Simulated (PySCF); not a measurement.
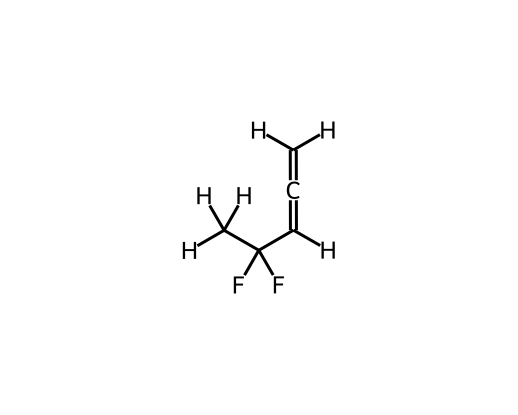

The drawing above gives the connectivity. Computed geometry: PBE0-D3(BJ)/def2-SVP optimisation. No frequency run is at hand to confirm it as a minimum.

What does the molecule look like in three dimensions?

The molecule is C5H6F2. As SMILES it reads `C=C=CC(C)(F)F`. It has no ring. Among its groups: C–F bond. Coordination: 2 C trigonal planar; 1 C linear; 2 C tetrahedral.

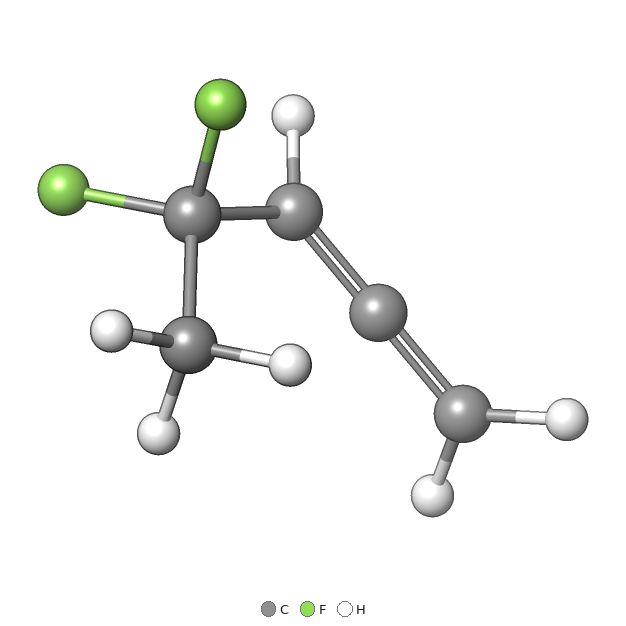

Timing: a run of the PBE0-D3(BJ)/def2-SVP geometry optimisation behind this took 72 s of wall time on one thread of Arm Neoverse V1. Shared host.
